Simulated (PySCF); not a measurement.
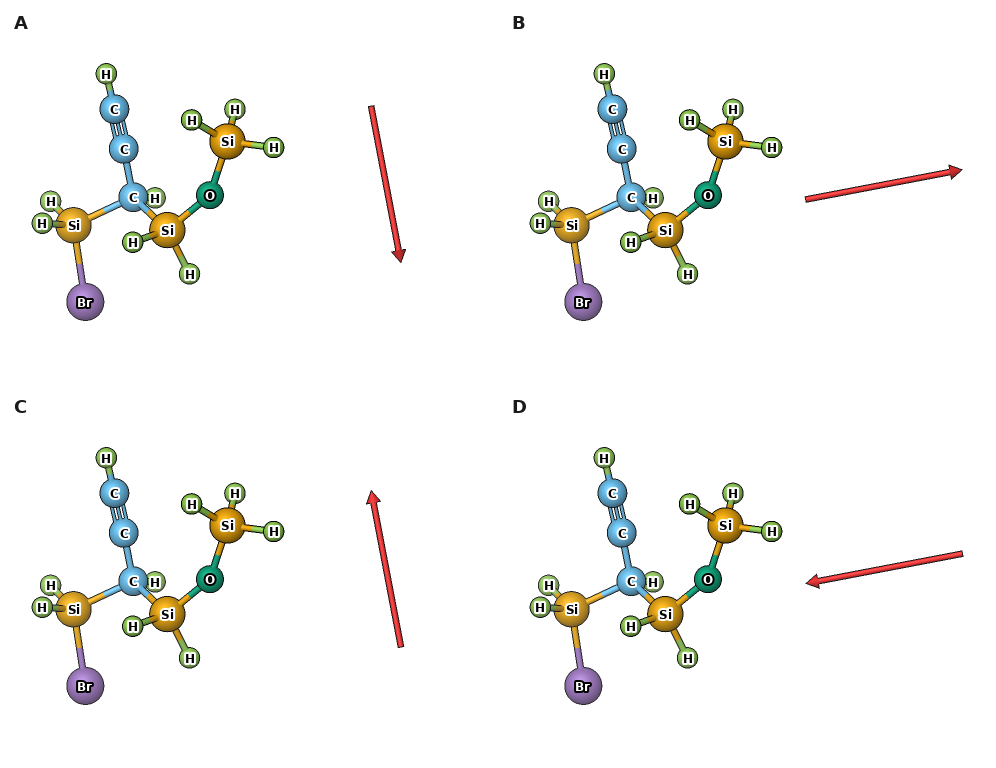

The same molecule four times, each with an arrow. Computed geometry: PBE0-D3(BJ)/def2-SVP optimisation. No frequency run is at hand to confirm it as a minimum. Method: PBE0/pcSseg-1 in water (IEF-PCM) (PySCF 2.14.0).

> Which arrow points along the dipole moment, from the negative to the positive end?

C. The dipole moment is 1.97 D.

Timing: the PBE0/pcSseg-1 NMR shielding run behind this (17 atoms in its input) took 33 s (wall time) on one thread of AMD EPYC 7R13, with a peak memory of 1.3 GiB. The host was shared with other jobs.
